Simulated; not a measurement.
# Li on Y(0001): change of the work function, part 2 of 5

Aim: the work function of Y(0001) at several coverages of Li (hcp site), and the dipole that each adsorbate carries.

Plane-wave DFT, PBE-D3(BJ), built-in PAW (the session's first sound run).

So far, work function, upper face (eV): step 2 (the clean slab) 3.36.

**3. The covered slab, k-mesh 4×4×1, coverage 0.111 ML**

System of this step: Li/Y(0001). The cell holds 37 atoms: 36 Y and 1 Li. Its edges and angles: a = 10.950 Å, b = 10.950 Å, c = 29.022 Å, α = 90.0°, β = 90.0°, γ = 60.0°. Vacuum lies along c.

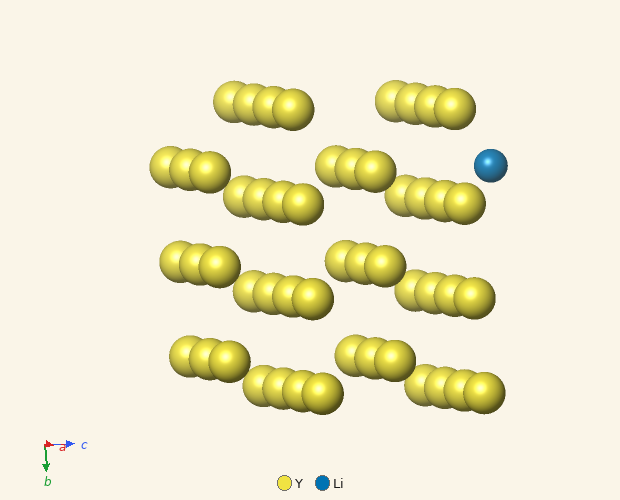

The cell of this step (yttrium yellow, lithium blue). Some periodic images of atoms are drawn too.

The clean slab as it ended is repeated in the plane and the adsorbate is set on one face; the cell's size fixes the coverage, and the k-mesh shrinks with it to keep the sampling density about even. Adsorbate and upper layers relax, since the dipole depends on the height.

Input file input.yaml:

```yaml
crystal:
  lattice:
    - [10.95, 0.0, 0.0]
    - [5.475, 9.4829781714, 0.0]
    - [0.0, 0.0, 29.0217078488]
  atoms:
    - { symbol: "Y", position: [0.2222222222, 0.2222222222, 0.3101126938] }
    - { symbol: "Y", position: [0.0, 0.0, 0.4089033996] }
    - { symbol: "Y", position: [0.2222222222, 0.2222222222, 0.5063586216] }
    - { symbol: "Y", position: [0.0, 0.0, 0.6006438463] }
    - { symbol: "Y", position: [0.2222222222, 0.5555555556, 0.3101126938] }
    - { symbol: "Y", position: [0.0, 0.3333333333, 0.4089033996] }
    - { symbol: "Y", position: [0.2222222222, 0.5555555556, 0.5063586216] }
    - { symbol: "Y", position: [0.0, 0.3333333333, 0.6006438463] }
    - { symbol: "Y", position: [0.2222222222, 0.8888888889, 0.3101126938] }
    - { symbol: "Y", position: [0.0, 0.6666666667, 0.4089033996] }
    - { symbol: "Y", position: [0.2222222222, 0.8888888889, 0.5063586216] }
    - { symbol: "Y", position: [0.0, 0.6666666667, 0.6006438463] }
    - { symbol: "Y", position: [0.5555555556, 0.2222222222, 0.3101126938] }
    - { symbol: "Y", position: [0.3333333333, 0.0, 0.4089033996] }
    - { symbol: "Y", position: [0.5555555556, 0.2222222222, 0.5063586216] }
    - { symbol: "Y", position: [0.3333333333, 0.0, 0.6006438463] }
    - { symbol: "Y", position: [0.5555555556, 0.5555555556, 0.3101126938] }
    - { symbol: "Y", position: [0.3333333333, 0.3333333333, 0.4089033996] }
    - { symbol: "Y", position: [0.5555555556, 0.5555555556, 0.5063586216] }
    - { symbol: "Y", position: [0.3333333333, 0.3333333333, 0.6006438463] }
    - { symbol: "Y", position: [0.5555555556, 0.8888888889, 0.3101126938] }
    - { symbol: "Y", position: [0.3333333333, 0.6666666667, 0.4089033996] }
    - { symbol: "Y", position: [0.5555555556, 0.8888888889, 0.5063586216] }
    - { symbol: "Y", position: [0.3333333333, 0.6666666667, 0.6006438463] }
    - { symbol: "Y", position: [0.8888888889, 0.2222222222, 0.3101126938] }
    - { symbol: "Y", position: [0.6666666667, 0.0, 0.4089033996] }
    - { symbol: "Y", position: [0.8888888889, 0.2222222222, 0.5063586216] }
    - { symbol: "Y", position: [0.6666666667, 0.0, 0.6006438463] }
    - { symbol: "Y", position: [0.8888888889, 0.5555555556, 0.3101126938] }
    - { symbol: "Y", position: [0.6666666667, 0.3333333333, 0.4089033996] }
    - { symbol: "Y", position: [0.8888888889, 0.5555555556, 0.5063586216] }
    - { symbol: "Y", position: [0.6666666667, 0.3333333333, 0.6006438463] }
    - { symbol: "Y", position: [0.8888888889, 0.8888888889, 0.3101126938] }
    - { symbol: "Y", position: [0.6666666667, 0.6666666667, 0.4089033996] }
    - { symbol: "Y", position: [0.8888888889, 0.8888888889, 0.5063586216] }
    - { symbol: "Y", position: [0.6666666667, 0.6666666667, 0.6006438463] }
    - { symbol: Li, position: [0.2222222222, 0.2222222222, 0.6898873062] }
kpoints:
  mp_grid: { grid: [4, 4, 1] }
hamiltonian:
  xc: pbe
  dispersion: d3bj
scf:
  occupations: { method: fermi_dirac, width: 0.1 }
  convergence: { dr2_threshold: 1.0e-08 }
efield:
  axis: 3
  dipole_correction: true
  ramp_position: 0.97
  ramp_width: 0.06
relax:
  f_tol: 0.02
  max_steps: 60
  constraints:
    - { sites: [0, 1, 4, 5, 8, 9, 12, 13, 16, 17, 20, 21, 24, 25, 28, 29, 32, 33] }
output:
  bader: true
  write_potential: true
  write_density: true
  volumetric_format: npy
```

Run with:

```sh
> dft run input.yaml --threads 4 --pin off --max-ram 12288MiB --backend cpu --events-out ev --progress --plain --runs-dir out
```

Numbers of over 12 decimals in the logs are rounded to 6 here.

The log of the run:

```text
[...]
Crystal: 37 atoms, lattice volume = 3013.574 Å³
Basis set: ecut = 420 eV, 58957 PW (Γ), exchange–correlation on 150×150×400 points (8 copies of the dense FFT grid, shifted against one another)
Bands: 240, of which v1, the nominal top of the filled ones, is band 200 counted from 1 (199 counted from 0)
Symmetry: 6 space group operations
[...]
k-points: 4 of 16 (time reversal used)
[...]
SCF iter   1: F=—  HF=-138754.759058 eV  |F-HF|=—  |Δ(HF+E_count)|=         —  Δρ=3.46e-3  dr2=1.30e1  ethr=1.77e-3  p=0.251 e·Å  D=1.51e-2 V/Å  ΔV_dip=-0.44 eV  dr2_dipole=2.34e0  V_vac-E_F(+/−)=2.57/3.01 eV  ⟨swp⟩=12.0  Hψ=4933  notcnv=0
[...]
SCF iter  11: F=-138754.459404 eV  HF=-138754.459404 eV  |F-HF|=7.86e-10  |Δ(HF+E_count)|=   4.64e-8  Δρ=1.65e-7  dr2=2.06e-9  ethr=2.51e-12  p=0.104 e·Å  D=6.24e-3 V/Å  ΔV_dip=-0.18 eV  dr2_dipole=1.43e-11  V_vac-E_F(+/−)=3.19/3.37 eV  ⟨swp⟩=15.2  Hψ=8837  notcnv=0
SCF 1 converged in 11 iterations: F = -138754.459404 eV  dr2 = 2.06e-9
[...]
relax step   1: F+E_penalty+E_count = -138754.45940408 eV  Δ(F+E_penalty+E_count) = +0.000e0 eV  max|allowed force component| = 1.632e-1 eV/Å  Δτ_max = 0.0000 Å  (11 SCF iters, accepted)
[...]
SCF iter  10: F=-138754.500788 eV  HF=-138754.500788 eV  |F-HF|=0.00e0  |Δ(HF+E_count)|=   8.88e-9  Δρ=1.34e-7  dr2=1.51e-9  ethr=2.51e-12  p=0.132 e·Å  D=7.95e-3 V/Å  ΔV_dip=-0.23 eV  dr2_dipole=2.44e-11  V_vac-E_F(+/−)=3.14/3.37 eV  ⟨swp⟩=11.0  Hψ=6131  notcnv=0
SCF 2 converged in 10 iterations: F = -138754.500788 eV  dr2 = 1.51e-9
relax step   2: F+E_penalty+E_count = -138754.50078792 eV  Δ(F+E_penalty+E_count) = -4.138e-2 eV  max|allowed force component| = 3.250e-2 eV/Å  Δτ_max = 0.0729 Å  (10 SCF iters, accepted)
SCF iter   1: F=—  HF=-138754.503307 eV  |F-HF|=—  |Δ(HF+E_count)|=         —  Δρ=2.49e-4  dr2=2.02e-2  ethr=6.01e-5  p=0.132 e·Å  D=7.95e-3 V/Å  ΔV_dip=-0.23 eV  dr2_dipole=3.12e-3  V_vac-E_F(+/−)=3.14/3.37 eV  ⟨swp⟩=2.8  Hψ=1425  notcnv=0
[...]
SCF iter   8: F=-138754.502627 eV  HF=-138754.502627 eV  |F-HF|=1.05e-9  |Δ(HF+E_count)|=   1.95e-8  Δρ=2.42e-7  dr2=6.44e-9  ethr=2.51e-12  p=0.130 e·Å  D=7.78e-3 V/Å  ΔV_dip=-0.23 eV  dr2_dipole=3.38e-10  V_vac-E_F(+/−)=3.14/3.37 eV  ⟨swp⟩=12.8  Hψ=8369  notcnv=0
SCF 3 converged in 8 iterations: F = -138754.502627 eV  dr2 = 6.44e-9
relax step   3: F+E_penalty+E_count = -138754.50262749 eV  Δ(F+E_penalty+E_count) = -1.840e-3 eV  max|allowed force component| = 2.055e-2 eV/Å  Δτ_max = 0.0201 Å  (8 SCF iters, accepted)
SCF iter   1: F=—  HF=-138754.503336 eV  |F-HF|=—  |Δ(HF+E_count)|=         —  Δρ=1.64e-4  dr2=5.70e-3  ethr=1.74e-5  p=0.130 e·Å  D=7.78e-3 V/Å  ΔV_dip=-0.23 eV  dr2_dipole=3.68e-5  V_vac-E_F(+/−)=3.14/3.37 eV  ⟨swp⟩=3.0  Hψ=1454  notcnv=0
[...]
SCF iter   8: F=-138754.503017 eV  HF=-138754.503017 eV  |F-HF|=2.62e-10  |Δ(HF+E_count)|=   5.03e-9  Δρ=1.32e-7  dr2=1.54e-9  ethr=2.51e-12  p=0.127 e·Å  D=7.65e-3 V/Å  ΔV_dip=-0.22 eV  dr2_dipole=3.47e-11  V_vac-E_F(+/−)=3.15/3.37 eV  ⟨swp⟩=11.5  Hψ=6772  notcnv=0
SCF 4 converged in 8 iterations: F = -138754.503017 eV  dr2 = 1.54e-9
relax step   4: F+E_penalty+E_count = -138754.50301746 eV  Δ(F+E_penalty+E_count) = -3.900e-4 eV  max|allowed force component| = 5.501e-3 eV/Å  Δτ_max = 0.0140 Å  (8 SCF iters, accepted)
NSCF: frozen V_eff on 4 k-points
[...]
SCF converged after 8 iterations
Free energy (F): -138754.503017 eV
[...]
Internal energy: -138751.828346 eV  (E = F + TS)
E sigma→0 (E₀):  -138753.165682 eV
Entropy (-TS):   -2.674672 eV (-72.288 meV/atom)
Fermi energy:    1.826764 eV
Dipole field:    D = 0.007643 V/Å  (p = 0.127292 e·Å, saw-weighted, corrected)
Work function:   Φ+ = 3.1468 eV   Φ− = 3.3686 eV
[...]
--- Forces (eV/Å), atoms counted from 1 ---
  atom   1  Y     -0.00000000    -0.00000000     0.24637634
  atom   2  Y     -0.02064985    -0.01192220    -0.22733618
  atom   3  Y     -0.00000000    -0.00000000     0.00495529
  atom   4  Y      0.00122652     0.00070813    -0.00059876
  atom   5  Y      0.00118120     0.00167262     0.24359705
  atom   6  Y     -0.03263356     0.01884099    -0.27544135
  atom   7  Y     -0.00116267     0.00188491    -0.00092478
  atom   8  Y     -0.00121823     0.00070335     0.00095710
  atom   9  Y     -0.00085793    -0.00185926     0.24359705
  atom  10  Y      0.00000000     0.02384439    -0.22733618
  atom  11  Y     -0.00221371     0.00006444    -0.00092478
  atom  12  Y      0.00000000    -0.00141626    -0.00059876
  atom  13  Y      0.00203914     0.00018664     0.24359705
  atom  14  Y      0.00000000    -0.03768199    -0.27544135
  atom  15  Y      0.00105105    -0.00194935    -0.00092478
  atom  16  Y      0.00000000    -0.00140669     0.00095710
  atom  17  Y     -0.00000000    -0.00000000     0.24914931
  atom  18  Y      0.03263356     0.01884099    -0.27544135
  atom  19  Y     -0.00000000    -0.00000000     0.00550105
  atom  20  Y      0.00121823     0.00070335     0.00095710
  atom  21  Y      0.00085793    -0.00185926     0.24359705
  atom  22  Y      0.00566631    -0.00327145    -0.23331317
  atom  23  Y      0.00221371     0.00006444    -0.00092478
  atom  24  Y      0.00101372    -0.00058527    -0.00139229
  atom  25  Y     -0.00203914     0.00018664     0.24359705
  atom  26  Y      0.02064985    -0.01192220    -0.22733618
  atom  27  Y     -0.00105105    -0.00194935    -0.00092478
  atom  28  Y     -0.00122652     0.00070813    -0.00059876
  atom  29  Y     -0.00118120     0.00167262     0.24359705
  atom  30  Y      0.00000000     0.00654289    -0.23331317
  atom  31  Y      0.00116267     0.00188491    -0.00092478
  atom  32  Y      0.00000000     0.00117054    -0.00139229
  atom  33  Y     -0.00000000    -0.00000000     0.24920028
  atom  34  Y     -0.00566631    -0.00327145    -0.23331317
  atom  35  Y     -0.00000000    -0.00000000     0.00011367
  atom  36  Y     -0.00101372    -0.00058527    -0.00139229
  atom  37  Li    -0.00000000    -0.00000000     0.00004530
  max |Σ_I F_I| component: 9.30e-7 eV/Å
--- Band table (eV) ---
  k-point 0: bands = [... 196 lower, 1.7450, 1.7468, 1.7468, 1.7702, 1.8307, 1.8307, 1.8425, 1.8439, ... 36 higher]
  k-point 1: bands = [... 196 lower, 1.7497, 1.7735, 1.7894, 1.7916, 1.8644, 1.8876, 1.8898, 1.9092, ... 36 higher]
  k-point 2: bands = [... 196 lower, 1.7791, 1.7924, 1.8042, 1.8109, 1.8230, 1.9067, 1.9366, 1.9425, ... 36 higher]
  k-point 3: bands = [... 196 lower, 1.7817, 1.7852, 1.8030, 1.8075, 1.8089, 1.8462, 1.9045, 1.9141, ... 36 higher]
--- Relaxed structure (4 steps of the walk, 4 accepted, 0 SCFs on fresh bases) ---
  F+E_penalty+E_count = -138754.50301746 eV   max|allowed force component| = 5.501e-3 eV/Å
  atoms:
    - { symbol: Y, position: [0.222222, 0.222222, 0.3101126938] }
    - { symbol: Y, position: [-1.111112578321126e-11, -1.1111125783211261e-11, 0.408903] }
    - { symbol: Y, position: [0.222222, 0.222222, 0.504063] }
    - { symbol: Y, position: [0.00199715, 0.00199715, 0.603107] }
    - { symbol: Y, position: [0.222222, 0.555556, 0.3101126938] }
    - { symbol: Y, position: [2.2222196305321518e-11, 0.333333, 0.408903] }
    - { symbol: Y, position: [0.221077, 0.556878, 0.506373] }
    - { symbol: Y, position: [0.0050233, 0.330822, 0.598501] }
    - { symbol: Y, position: [0.222222, 0.888889, 0.3101126938] }
    - { symbol: Y, position: [-1.1111167541599798e-11, 0.666667, 0.408903] }
    - { symbol: Y, position: [0.221077, 0.888712, 0.506373] }
    - { symbol: Y, position: [0.00199715, 0.662672, 0.603107] }
    - { symbol: Y, position: [0.555556, 0.222222, 0.3101126938] }
    - { symbol: Y, position: [0.333333, 2.222221030813444e-11, 0.408903] }
    - { symbol: Y, position: [0.556878, 0.221077, 0.506373] }
    - { symbol: Y, position: [0.330822, 0.0050233, 0.598501] }
    - { symbol: Y, position: [0.555556, 0.555556, 0.3101126938] }
    - { symbol: Y, position: [0.333333, 0.333333, 0.408903] }
    - { symbol: Y, position: [0.555556, 0.555556, 0.507372] }
    - { symbol: Y, position: [0.330822, 0.330822, 0.598501] }
    - { symbol: Y, position: [0.555556, 0.888889, 0.3101126938] }
    - { symbol: Y, position: [0.333333, 0.666667, 0.408903] }
    - { symbol: Y, position: [0.556878, 0.888712, 0.506373] }
    - { symbol: Y, position: [0.331849, 0.667409, 0.601304] }
    - { symbol: Y, position: [0.888889, 0.222222, 0.3101126938] }
    - { symbol: Y, position: [0.666667, -1.1111125783211261e-11, 0.408903] }
    - { symbol: Y, position: [0.888712, 0.221077, 0.506373] }
    - { symbol: Y, position: [0.662672, 0.00199715, 0.603107] }
    - { symbol: Y, position: [0.888889, 0.555556, 0.3101126938] }
    - { symbol: Y, position: [0.666667, 0.333333, 0.408903] }
    - { symbol: Y, position: [0.888712, 0.556878, 0.506373] }
    - { symbol: Y, position: [0.667409, 0.331849, 0.601304] }
    - { symbol: Y, position: [0.888889, 0.888889, 0.3101126938] }
    - { symbol: Y, position: [0.666667, 0.666667, 0.408903] }
    - { symbol: Y, position: [0.888889, 0.888889, 0.507996] }
    - { symbol: Y, position: [0.667409, 0.667409, 0.601304] }
    - { symbol: Li, position: [0.222222, 0.222222, 0.690139] }
--- Bader charges: 37 sites ---
  site symbol  charge [e]  shift [e] shared [e]
     0      Y     -0.0847     0.0000    -0.1131
     1      Y      0.2030     0.0000     0.1110
     2      Y     -0.0080     0.0000    -0.1514
     3      Y     -0.0544     0.0000    -0.0855
     4      Y     -0.0722     0.0000    -0.1003
     5      Y      0.1980     0.0000     0.0838
     6      Y      0.1837     0.0000     0.0475
     7      Y     -0.1783     0.0002    -0.1961
     8      Y     -0.0723     0.0000    -0.1004
     9      Y      0.2030     0.0000     0.1109
    10      Y      0.1837     0.0000     0.0474
    11      Y     -0.0544     0.0000    -0.0855
    12      Y     -0.0722     0.0000    -0.1003
    13      Y      0.1980     0.0000     0.0837
    14      Y      0.1837     0.0000     0.0475
    15      Y     -0.1783     0.0002    -0.1961
    16      Y     -0.0670     0.0000    -0.0961
    17      Y      0.1980     0.0000     0.0838
    18      Y      0.2223     0.0000     0.0620
    19      Y     -0.1782     0.0002    -0.1961
    20      Y     -0.0723     0.0000    -0.1004
    21      Y      0.1663     0.0000     0.0800
    22      Y      0.1837     0.0000     0.0475
    23      Y     -0.0525     0.0000    -0.0740
    24      Y     -0.0723     0.0000    -0.1003
    25      Y      0.2030     0.0000     0.1109
    26      Y      0.1837     0.0000     0.0474
    27      Y     -0.0544     0.0000    -0.0855
    28      Y     -0.0723     0.0000    -0.1004
    29      Y      0.1663     0.0000     0.0800
    30      Y      0.1837     0.0000     0.0474
    31      Y     -0.0525     0.0000    -0.0740
    32      Y     -0.0626     0.0000    -0.0908
    33      Y      0.1663     0.0000     0.0800
    34      Y      0.1996     0.0000     0.1812
    35      Y     -0.0525     0.0000    -0.0740
    36     Li      0.7683     0.0005     0.7683
  maxima off the nuclei: 22, with 2.4828 electrons
  on the straight line to a nucleus their density falls by 6.5e-6 to 4.0e-3 of itself; PAW files or a low cutoff
  can make one that falls by little (a run on other files and one at a higher cutoff tell): if they did, read the shared
  charge, to which what the maxima have on the atom's side is counted
  estimated error of the sums over rays = 6.9e-4 e
```

It took 7.9 min on 4 threads of Arm Neoverse V2, shared host; peak memory 8.8 GiB.

The steps of the relaxation:

```tsv
step	energy less that of the first step (eV)	largest force component (eV/Å)
1	0.0000	0.1632
2	-0.0414	0.0325
3	-0.0432	0.0206
4	-0.0436	0.0055
```

Forces are held to the 6 operations that the run works with; a distortion that breaks them can't arise in this run.

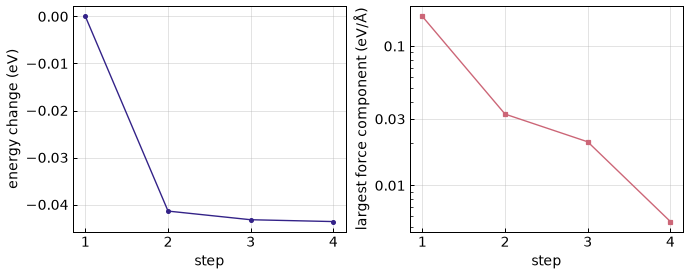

Energy and largest force along the relaxation.

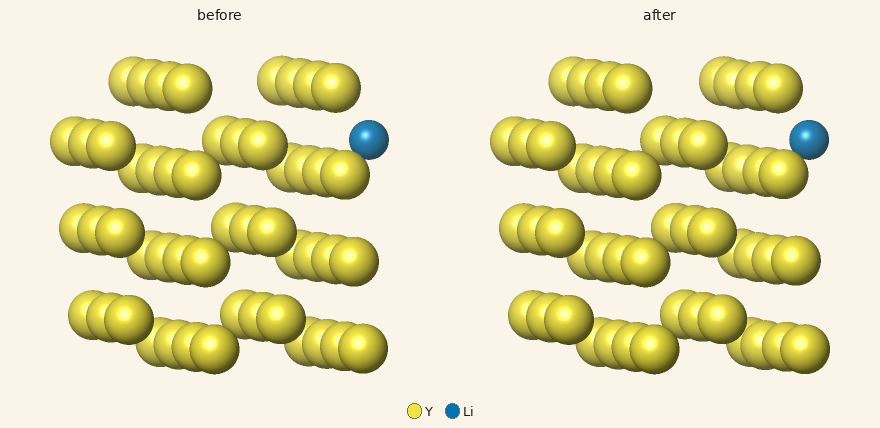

The structure before and after the relaxation, drawn at the same scale.

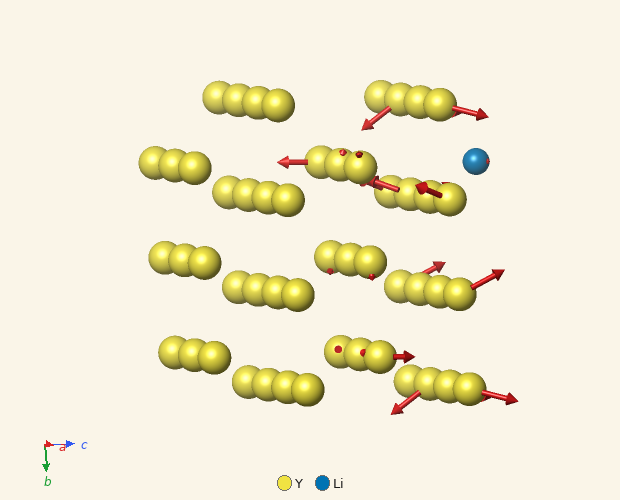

Displacements in the relaxation, exaggerated; the longest in the cell stands for 0.08 Å. Some periodic images of atoms are drawn too.

The atoms that moved most (Å):

```tsv
atom	dx	dy	dz	length
Y28	-0.033	0.019	0.071	0.081
Y4	0.033	0.019	0.071	0.081
Y12	0.000	-0.038	0.071	0.081
Y20	-0.041	-0.024	-0.062	0.078
Y16	0.000	0.048	-0.062	0.078
Y8	0.041	-0.024	-0.062	0.078
Y3	0.000	0.000	-0.067	0.067
Y35	0.000	0.000	0.048	0.048
```

The relaxed structure:

```xyz
37
Lattice="10.9500 0.0000 0.0000 5.4750 9.4830 0.0000 0.0000 0.0000 29.0217" Properties=species:S:1:pos:R:3
Y     3.6500    2.1073    9.0000
Y     0.0000    0.0000   11.8671
Y     3.6500    2.1073   14.6288
Y     0.0328    0.0189   17.5032
Y     5.4750    5.2683    9.0000
Y     1.8250    3.1610   11.8671
Y     5.4697    5.2809   14.6958
Y     1.8663    3.1372   17.3695
Y     7.3000    8.4293    9.0000
Y     3.6500    6.3220   11.8671
Y     7.2865    8.4276   14.6958
Y     3.6500    6.2841   17.5032
Y     7.3000    2.1073    9.0000
Y     3.6500    0.0000   11.8671
Y     7.3082    2.0965   14.6958
Y     3.6500    0.0476   17.3695
Y     9.1250    5.2683    9.0000
Y     5.4750    3.1610   11.8671
Y     9.1250    5.2683   14.7248
Y     5.4337    3.1372   17.3695
Y    10.9500    8.4293    9.0000
Y     7.3000    6.3220   11.8671
Y    10.9635    8.4276   14.6958
Y     7.2878    6.3290   17.4509
Y    10.9500    2.1073    9.0000
Y     7.3000    0.0000   11.8671
Y    10.9418    2.0965   14.6958
Y     7.2672    0.0189   17.5032
Y    12.7750    5.2683    9.0000
Y     9.1250    3.1610   11.8671
Y    12.7803    5.2809   14.6958
Y     9.1250    3.1469   17.4509
Y    14.6000    8.4293    9.0000
Y    10.9500    6.3220   11.8671
Y    14.6000    8.4293   14.7429
Y    10.9622    6.3290   17.4509
Li    3.6500    2.1073   20.0290
```

Numbers from this step:

```
energy at zero smearing        : -138753.1657 eV
work function, upper face      : 3.147 eV
work function, lower face      : 3.369 eV
dipole along the normal        : 0.1273 e·Å
step between the vacuum levels : -0.2218 eV
```

Running mean over 2.867 Å of the planar mean; the ramp of the sawtooth is left out. Electron's electrostatic potential energy less the Fermi level against z:

```tsv
z (Å)	electron's electrostatic potential energy less the Fermi level (eV)
4	3.36
5	3.32
6	3.02
7	1.14
8	-4.08
9	-5.84
10	-5.58
11	-5.44
12	-5.51
13	-5.70
14	-5.57
15	-5.53
16	-6.08
17	-5.87
18	-5.37
19	-1.18
20	2.31
21	2.89
22	3.09
23	3.14
24	3.15
25	3.15
```

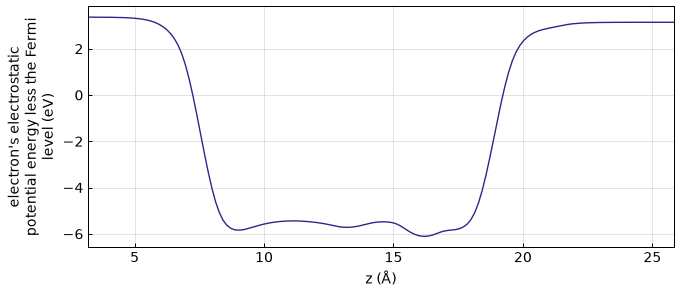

Electron's electrostatic potential energy less the Fermi level, plotted against z.

The relaxation took 4 steps and lowered the energy by 0.044 eV; the largest force on the free atoms ends at 0.0055 eV/Å.

The covered face has 3.15 eV, -0.21 eV against the clean one; the bare back face has moved by -0.00 eV, a measure of how thin the slab is.

(Part 2 of 5 ends here.)

[Logs are printed without paths, hosts, clocks, repeated set-up lines and the standing remarks that a program may print on its own settings, such as how far it seeks lower states.]

[Hosts, paths, dates, database ids (printed as entryN), source tags and the programs' standing remarks are cut or masked in the printed files.]

[Maps of the electrostatic potential energy from the program leave out the sawtooth potential of an applied field or a dipole correction, so their vacuum need not be flat; planar profiles and work functions include it.]
